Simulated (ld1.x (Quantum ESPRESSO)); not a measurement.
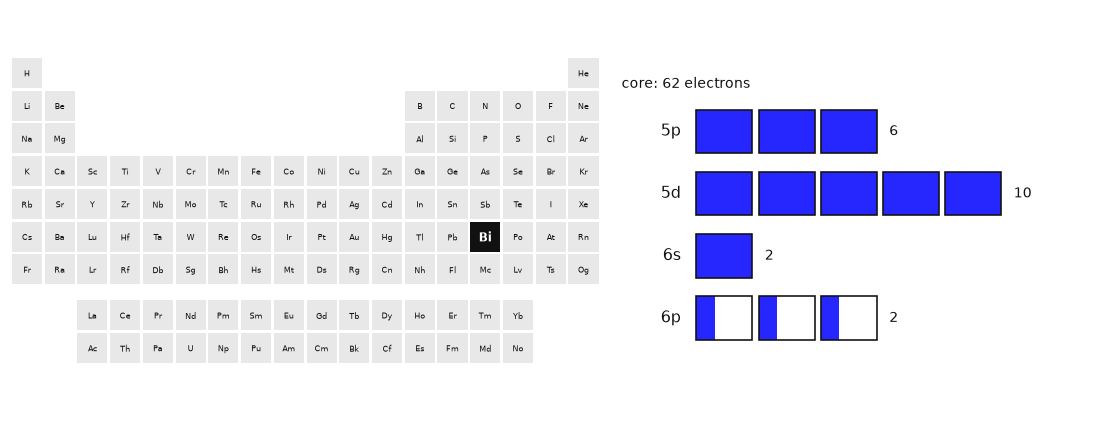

**Figure 1.** Left, the place of bismuth in the periodic table; right, the valence shells of the reference configuration: a box for each of the 2l + 1 orbitals, shaded by the share of the shell that is filled, with the electron count at the right.

**Run report: Bi, pseudopotential generation**

- system: bismuth (Bi, Z = 83), core [Kr] 4d10 4f14 5s2, reference valence 5p6 5d10 6s2 6p2 (an ion of charge +1), valence charge 21.
- method: PAW potential, LDA (PZ), scalar-relativistic, made with ld1.x (Quantum ESPRESSO) 7.5

## Outcome

```
quantity                      value
 outcome        ended with an error
hardware  1 CPU thread, shared host
```

## What went wrong

The generator stopped with the message “new_paw_hamiltonian: negative rho”. In words: the spherical valence density built from the smooth waves and the augmentation charge turned negative at some radius.

## The input
```
 &input
   title='Bi', zed=83., rel=1, dft='PZ', iswitch=3,
   config='[Xe] 4f14 5d10 6s2 6p2',
   nld=3, rlderiv=1.90, eminld=-10.0, emaxld=5.0, deld=0.04
 /
 &inputp
   pseudotype=3, lpaw=.true., tm=.true., lloc=-2, rcloc=1.00,
   nlcc=.true., new_core_ps=.true.,
   which_augfun='BG', rmatch_augfun=1.05,
   file_pseudopw='Bi.UPF', file_wfcaegen='ae.wfc', file_wfcncgen='nc.wfc', file_beta='beta', file_chi='chi', file_wfcusgen='us.wfc'
 /
6
6S  1  0   2.00   0.00  1.50  1.75  0.0
6S  1  0   0.00  -1.10  1.50  1.75  0.0
5P  2  1   6.00   0.00  1.25  1.35  0.0
6P  3  1   2.00   0.00  1.25  1.35  0.0
5D  3  2  10.00   0.00  1.00  1.25  0.0
5D  3  2   0.00   0.35  1.00  1.25  0.0
 &test
   configts(1)='5p6 5d10 6s2 6p2'
 /
```

Command:
```bash
ld1.x < Bi.in > Bi.out
```

## The program's output
```
     Program LD1 v.7.5
     --------------------------- All-electron run ----------------------------

     Bi
     scalar relativistic calculation

     atomic number is 83.00
     dft =PZ   lsd =0 sic =0 latt =0  beta=0.20 tr2=1.0E-14
     Exchange-correlation= PZ
                           (   1   1   0   0   0   0   0)
     mesh =1283 r(mesh) = 100.09897 a.u. xmin = -7.00 dx = 0.01250
     1 Ry =  13.60569312 eV, c = 137.03599908

     n l     nl                  e(Ry)          e(Ha)          e(eV)
     1 0     1S 1( 2.00)     -6660.9114     -3330.4557    -90626.3169
     2 0     2S 1( 2.00)     -1197.3686      -598.6843    -16291.0293
     2 1     2P 1( 6.00)     -1024.5178      -512.2589    -13939.2747
     3 0     3S 1( 2.00)      -289.4625      -144.7313     -3938.3380
     3 1     3P 1( 6.00)      -240.0990      -120.0495     -3266.7138
     4 0     4S 1( 2.00)       -66.8473       -33.4237      -909.5043
     4 1     4P 1( 6.00)       -50.6732       -25.3366      -689.4437
     3 2     3D 1(10.00)      -190.5013       -95.2507     -2591.9026
     5 0     5S 1( 2.00)       -12.2172        -6.1086      -166.2233
     5 1     5P 1( 6.00)        -7.6549        -3.8274      -104.1501
     4 2     4D 1(10.00)       -32.2008       -16.1004      -438.1139
     4 3     4F 1(14.00)       -11.8453        -5.9226      -161.1629
     5 2     5D 1(10.00)        -2.5972        -1.2986       -35.3362
     6 0     6S 1( 2.00)        -1.6503        -0.8251       -22.4534
     6 1     6P 1( 2.00)        -0.8613        -0.4307       -11.7187

     final scf error:  1.6E-15 reached in  21 iterations

     Etot =  -43038.037148 Ry,  -21519.018574 Ha, -585562.326051 eV

     Ekin =   48824.224480 Ry,   24412.112240 Ha,  664287.415247 eV
     Encl = -107570.345759 Ry,  -53785.172879 Ha,-1463569.113528 eV
     Eh   =   16473.914846 Ry,    8236.957423 Ha,  224139.029930 eV
     Exc  =    -765.830716 Ry,    -382.915358 Ha,  -10419.657700 eV

     normalization and overlap integrals

     s(1S/1S) =  1.000000  <r> =   0.0158  <r2> =    0.0003  r(max) =   0.0096
     s(2S/2S) =  1.000000  <r> =   0.0665  <r2> =    0.0052  r(max) =   0.0561
     s(2P/2P) =  1.000000  <r> =   0.0606  <r2> =    0.0045  r(max) =   0.0471
     s(3S/3S) =  1.000000  <r> =   0.1717  <r2> =    0.0337  r(max) =   0.1582
     s(3P/3P) =  1.000000  <r> =   0.1738  <r2> =    0.0350  r(max) =   0.1582
     s(4S/4S) =  1.000000  <r> =   0.3773  <r2> =    0.1606  r(max) =   0.3565
     s(4P/4P) =  1.000000  <r> =   0.4029  <r2> =    0.1844  r(max) =   0.3748
     s(3D/3D) =  1.000000  <r> =   0.1575  <r2> =    0.0290  r(max) =   0.1295
     s(5S/5S) =  1.000000  <r> =   0.8299  <r2> =    0.7715  r(max) =   0.7739
     s(5P/5P) =  1.000000  <r> =   0.9474  <r2> =    1.0120  r(max) =   0.8553
     s(4D/4D) =  1.000000  <r> =   0.4227  <r2> =    0.2062  r(max) =   0.3795
     s(4F/4F) =  1.000000  <r> =   0.4411  <r2> =    0.2322  r(max) =   0.3434
     s(5D/5D) =  1.000000  <r> =   1.2326  <r2> =    1.7581  r(max) =   1.0316
     s(6S/6S) =  1.000000  <r> =   2.1181  <r2> =    5.0527  r(max) =   1.8564
     s(6P/6P) =  1.000000  <r> =   2.7844  <r2> =    8.8061  r(max) =   2.3541

     ------------------------ End of All-electron run ------------------------

     --------------------- Generating PAW atomic setup --------------------

      Generating local potential from pseudized AE potential:
      Matching radius rcloc =   1.0000
      Enforcing V''(0)=0 (lloc=-2)

      Local pseudo, rcloc= 1.006 Estimated cut-off energy=    31.13 Ry

      Computing core charge for nlcc:

       r > 0.69 : true rho core
      Core charge pseudized with two Bessel functions
      Integrated core pseudo-charge :  31.08
      Wfc-us  6S rcutus= 1.744  Estimated cut-off energy=    14.14 Ry
      Wfc-us  6S rcutus= 1.744  Estimated cut-off energy=    14.79 Ry
      Wfc-us  5P rcutus= 1.358  Estimated cut-off energy=    46.01 Ry
      Wfc-us  6P rcutus= 1.358  Estimated cut-off energy=    82.52 Ry
      Wfc-us  5D rcutus= 1.260  Estimated cut-off energy=    72.12 Ry
      Wfc-us  5D rcutus= 1.260  Estimated cut-off energy=    81.50 Ry

     Required augmentation: BG   radius:    1.050000
     Message from routine us2paw:
     WARNING: using Bloechl style augmentation functions is not a good idea, as analytical overlap are not implemented in pwscf: use BESSEL or GAUSS instead.
     Message from routine us2paw:
     WARNING: using Bloechl style augmentation functions is not a good idea, as analytical overlap are not implemented in pwscf: use BESSEL or GAUSS instead.
     Message from routine us2paw:
     WARNING: using Bloechl style augmentation functions is not a good idea, as analytical overlap are not implemented in pwscf: use BESSEL or GAUSS instead.
     Message from routine us2paw:
     WARNING: using Bloechl style augmentation functions is not a good idea, as analytical overlap are not implemented in pwscf: use BESSEL or GAUSS instead.
     Message from routine us2paw:
     WARNING: using Bloechl style augmentation functions is not a good idea, as analytical overlap are not implemented in pwscf: use BESSEL or GAUSS instead.
     Message from routine us2paw:
     WARNING: using Bloechl style augmentation functions is not a good idea, as analytical overlap are not implemented in pwscf: use BESSEL or GAUSS instead.
     Message from routine us2paw:
     WARNING: using Bloechl style augmentation functions is not a good idea, as analytical overlap are not implemented in pwscf: use BESSEL or GAUSS instead.
     Message from routine us2paw:
     WARNING: using Bloechl style augmentation functions is not a good idea, as analytical overlap are not implemented in pwscf: use BESSEL or GAUSS instead.
     Message from routine us2paw:
     WARNING: using Bloechl style augmentation functions is not a good idea, as analytical overlap are not implemented in pwscf: use BESSEL or GAUSS instead.
     Message from routine us2paw:
     WARNING: using Bloechl style augmentation functions is not a good idea, as analytical overlap are not implemented in pwscf: use BESSEL or GAUSS instead.
     Message from routine us2paw:
     WARNING: using Bloechl style augmentation functions is not a good idea, as analytical overlap are not implemented in pwscf: use BESSEL or GAUSS instead.
     Message from routine us2paw:
     WARNING: using Bloechl style augmentation functions is not a good idea, as analytical overlap are not implemented in pwscf: use BESSEL or GAUSS instead.
     Message from routine us2paw:
     WARNING: using Bloechl style augmentation functions is not a good idea, as analytical overlap are not implemented in pwscf: use BESSEL or GAUSS instead.
     Message from routine us2paw:
     WARNING: using Bloechl style augmentation functions is not a good idea, as analytical overlap are not implemented in pwscf: use BESSEL or GAUSS instead.
     Message from routine us2paw:
     WARNING: using Bloechl style augmentation functions is not a good idea, as analytical overlap are not implemented in pwscf: use BESSEL or GAUSS instead.
     Message from routine us2paw:
     WARNING: using Bloechl style augmentation functions is not a good idea, as analytical overlap are not implemented in pwscf: use BESSEL or GAUSS instead.
     Message from routine us2paw:
     WARNING: using Bloechl style augmentation functions is not a good idea, as analytical overlap are not implemented in pwscf: use BESSEL or GAUSS instead.
     Message from routine us2paw:
     WARNING: using Bloechl style augmentation functions is not a good idea, as analytical overlap are not implemented in pwscf: use BESSEL or GAUSS instead.
     Message from routine us2paw:
     WARNING: using Bloechl style augmentation functions is not a good idea, as analytical overlap are not implemented in pwscf: use BESSEL or GAUSS instead.
     Message from routine us2paw:
     WARNING: using Bloechl style augmentation functions is not a good idea, as analytical overlap are not implemented in pwscf: use BESSEL or GAUSS instead.
     Message from routine us2paw:
     WARNING: using Bloechl style augmentation functions is not a good idea, as analytical overlap are not implemented in pwscf: use BESSEL or GAUSS instead.
     Message from routine us2paw:
     WARNING: using Bloechl style augmentation functions is not a good idea, as analytical overlap are not implemented in pwscf: use BESSEL or GAUSS instead.
     Message from routine us2paw:
     WARNING: using Bloechl style augmentation functions is not a good idea, as analytical overlap are not implemented in pwscf: use BESSEL or GAUSS instead.
     Message from routine us2paw:
     WARNING: using Bloechl style augmentation functions is not a good idea, as analytical overlap are not implemented in pwscf: use BESSEL or GAUSS instead.
     Message from routine us2paw:
     WARNING: using Bloechl style augmentation functions is not a good idea, as analytical overlap are not implemented in pwscf: use BESSEL or GAUSS instead.
     Gaussians generated with zeta:    27.437642

 %%%%%%%%%%%%%%%%%%%%%%%%%%%%%%%%%%%%%%%%%%%%%%%%%%%%%%%%%%%%%%%%%%%%%%%%%%%%%%
     Error in routine new_paw_hamiltonian (1):
     negative rho
 %%%%%%%%%%%%%%%%%%%%%%%%%%%%%%%%%%%%%%%%%%%%%%%%%%%%%%%%%%%%%%%%%%%%%%%%%%%%%%

     stopping ...
```

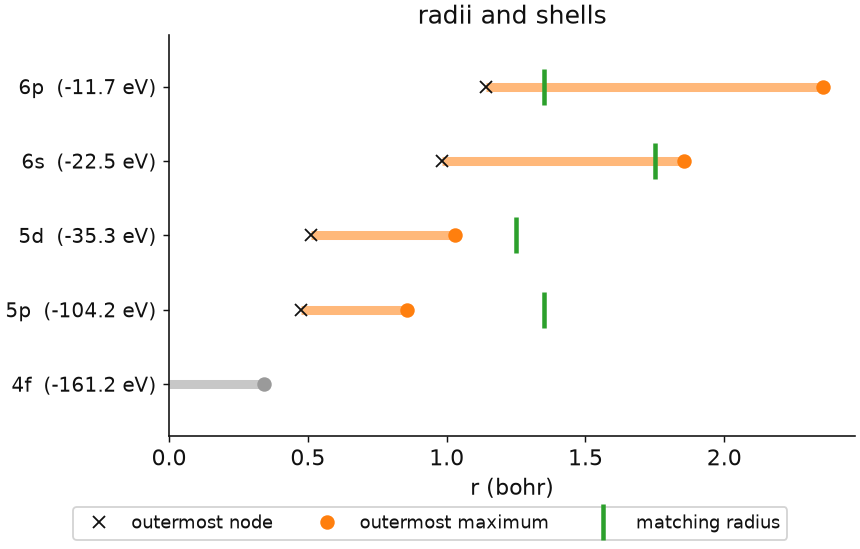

**Figure 2.** Outer shells of the all-electron reference atom: each bar runs from the outermost node (or the nucleus) to the outermost maximum of u(r); the tick is the radius chosen for the pseudo-wave. Shells without a tick have no pseudo-wave of their own. Levels, nodes and maxima are from ld1.x, scalar-relativistic.

- Radii against the shells: 5p: 1.35 bohr, outside the maximum; 5d: 1.25 bohr, outside the maximum; 6s: 1.75 bohr, between node and maximum; 6p: 1.35 bohr, between node and maximum.

Run time: the calculation behind this lasted 0.26 s of wall time on one thread (processor not recorded).
